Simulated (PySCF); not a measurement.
# H2O5Os (Os(O)3(OH)2): the cost of one run

Computed with PySCF 2.14.0. Level: r2SCAN, Os def2-SVP with ECP60, O def2-SVP, H def2-SVP; scalar-relativistic core potentials, no spin–orbit coupling.

3 further runs of the same task are left out: 2 for a known fault of the program, 1 set aside as unsound or not needed.

**1. The starting structure**

8 atoms, charge 0, spin multiplicity 1.

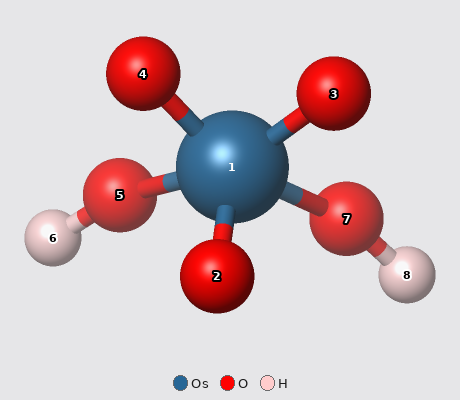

The starting geometry (osmium blue, oxygen red, hydrogen pink); atoms are numbered from 1 in the order of the file.

As a file:

```tsv
atom	x (Å)	y (Å)	z (Å)
Os1	0.0000	0.0000	0.0000
O2	0.0000	0.0000	1.4652
O3	1.4269	0.0000	-0.3329
O4	0.0000	1.4269	-0.3329
O5	-1.6968	0.0000	-0.3959
H6	-2.6528	0.0000	-0.2595
O7	0.0000	-1.6968	-0.3959
H8	0.0000	-2.6528	-0.2595
```

Formal oxidation states: Os +8.

**2. SCF at the start, singlet**

Contents of run.py (the lines that set the calculation):

```python
mol = gto.M(atom='''
Os     0.00000     0.00000     0.00000
O      0.00000     0.00000     1.46520
O      1.42690     0.00000    -0.33290
O      0.00000     1.42690    -0.33290
O     -1.69680     0.00000    -0.39590
H     -2.65280     0.00000    -0.25950
O      0.00000    -1.69680    -0.39590
H      0.00000    -2.65280    -0.25950''',
    basis={'Os': 'def2-SVP', 'O': 'def2-SVP', 'H': 'def2-SVP'},
    ecp={'Os': 'def2-SVP'},
    charge=0, spin=0)
mf = dft.RKS(mol, xc='R2SCAN')
mf.grids.atom_grid = (50, 194)
mf = mf.density_fit()  # fitting sets: Os def2-universal-JKFIT, O def2-universal-JKFIT, H def2-universal-JKFIT
mf.conv_tol = 1e-08; mf.max_cycle = 55
mf.kernel(dm0)  # dm0: free metal ions and neutral atoms
```

Started as:

```
$ OMP_NUM_THREADS=2 python run.py
```

**Question.** How long does this run take on 2 threads of Arm Neoverse V1, shared host, and how much memory does it need?

About 5.7 s, with a peak of 0.59 GiB.
